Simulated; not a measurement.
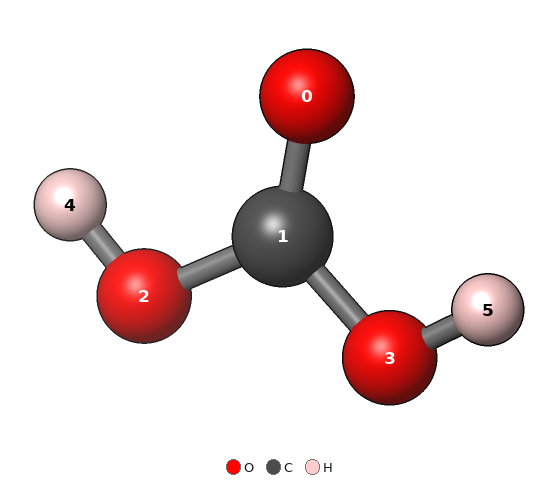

The picture shows the input geometry. Atoms are numbered from 0, in the order of the input.

The calculation was set up as follows.

```yaml
crystal:
  periodic: [false, false, false]
  atoms:
    - {symbol: O, position_ang: [-0.647941, -0.873959, 0.741853]}
    - {symbol: C, position_ang: [-0.051314, -0.087604, 0.059075]}
    - {symbol: O, position_ang: [1.250543, -0.130168, -0.212904]}
    - {symbol: O, position_ang: [-0.583646, 0.969179, -0.549562]}
    - {symbol: H, position_ang: [1.597217, -0.905808, 0.244039]}
    - {symbol: H, position_ang: [-1.522659, 0.964160, -0.328599]}
basis:
  gaussian: {orbitals: def2-SVP}
hamiltonian: {xc: {name: PBE}}
md: {timestep: 1 fs, n_steps: 20, ensemble: nve, temperature: 1000, initial_velocities: maxwell_boltzmann, seed: 131}
```

It was started with:

```sh
dft run in.yaml --threads 2 --pin off --events-out ev --progress --plain --max-ram 4352MiB
```

Result (its end):

```
mean field -7198.23877333 eV, -264.5303957784 hartree, gradient 1.1e-5 eV, S^2 0.000000; 0 other end points of the search recorded, 0 dependent functions left out
the calculation of the forces begins
reference -7198.23879125 eV, -264.5303964369 hartree; 16, 16 occupied and 50, 50 virtual orbitals, 703 factors
md step    19: t =    19.00 fs  T =   654.3 K  F+E_penalty+E_count = -7198.23877333 eV  E_kin = 0.338301 eV  conserved = -7197.90047215 eV  (29 SCF iters)
these checks for a lower state are left out or cut short: starts, cluster_reference, orbital_swaps, neighbouring_geometries, increment
703 factors; their error is unknown
mean field -7198.25542202 eV, -264.5310076066 hartree, gradient 1.1e-5 eV, S^2 0.000000; 0 other end points of the search recorded, 0 dependent functions left out
the calculation of the forces begins
reference -7198.25543990 eV, -264.5310082636 hartree; 16, 16 occupied and 50, 50 virtual orbitals, 703 factors
703 factors; their error is unknown
mean field -7198.25542202 eV, -264.5310076066 hartree, gradient 1.1e-5 eV, S^2 0.000000; 1 other end points of the search recorded, 0 dependent functions left out
the calculation of the forces begins
reference -7198.25543990 eV, -264.5310082636 hartree; 16, 16 occupied and 50, 50 virtual orbitals, 703 factors
md step    20: t =    20.00 fs  T =   684.7 K  F+E_penalty+E_count = -7198.25542202 eV  E_kin = 0.354000 eV  conserved = -7197.90142152 eV  (26 SCF iters)
Total energy: -7198.25543990 eV, -264.5310082636 hartree
Atom 0 at    -0.641747    -0.890876     0.764810 Å, force    -1.227721    -0.966488     0.629841 eV/Å
Atom 1 at    -0.088593    -0.105456     0.060546 Å, force     2.047998     1.294137    -0.774967 eV/Å
Atom 2 at     1.275728    -0.114724    -0.184936 Å, force    -1.360736     1.441176    -0.616893 eV/Å
Atom 3 at    -0.584004     0.980756    -0.579014 Å, force    -0.566312     0.019455     0.279741 eV/Å
Atom 4 at     1.559314    -1.017759    -0.117007 Å, force     0.410526    -1.367207     0.489881 eV/Å
Atom 5 at    -1.532919     1.128462    -0.325901 Å, force     0.696245    -0.421072    -0.007603 eV/Å
Dipole moment:    -0.095582     0.013685    -0.120274 e Å
```

Self-consistency was reached.

Time and hardware: the run behind this (6 atoms in its input) took 14 s (wall time) on 2 threads of Arm Neoverse V2. The host was shared, and the program was a development build.
